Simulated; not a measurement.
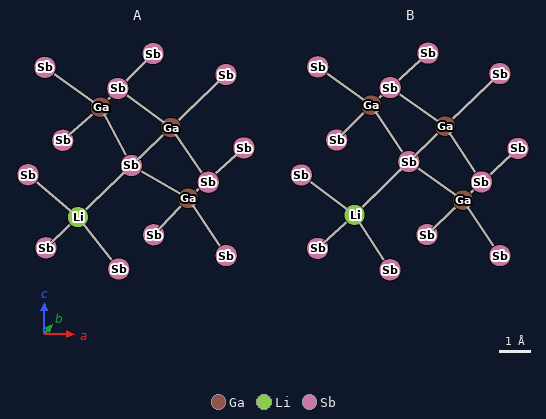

Two geometries of a defect cell of composition Ga₃₁LiSb₃₂ (cell charge −1), drawn at one scale. One is the start of a relaxation, the other its converged end. A ball-and-stick model of the atoms within 5.0 Å of the atom that moves most (axes of the cell of the calculation (origin shifted)), seen slightly off an axis.

Theory: DFT, PBEsol, PAW, plane waves. (plane-wave cutoff 420 eV; k-point mesh 1 × 1 × 1; mesh shifted by (0.25, 0.25, 0.25); collinear spin; atoms relaxed in a fixed cell; force threshold 0.03 eV/Å; at most 80 steps)

**Which of the two is the end point?**

Structure A is the relaxed one. The atom that moves furthest is a Sb atom (0.21 Å along [−1 −1 −1]). By element the largest moves are Sb 0.21 Å, Li 0.15 Å, Ga 0.11 Å. The cell doesn't change. Near-neighbour distances that change, for instance: Li–Sb 2.640 → 2.572 Å, Li–Sb 2.658 → 2.604 Å, Ga–Sb 2.692 → 2.643 Å, Ga–Sb 2.630 → 2.671 Å. Bond angles that change, for instance: Sb–Ga–Sb 107.5° → 115.6°, Sb–Ga–Sb 109.9° → 115.7°, Sb–Ga–Sb 110.6° → 115.8°. The energy falls by 0.382 eV per cell of the calculation in 4 geometry steps. The largest force component goes from 0.62 to 0.0062 eV/Å. Cost: 9.5 s on 1 × NVIDIA GB200 with 8 threads of Arm Neoverse-V2, peak memory 2.4 GiB.

Limits of the set-up: the cell is charged, on a uniform background, and energies carry no finite-size correction.
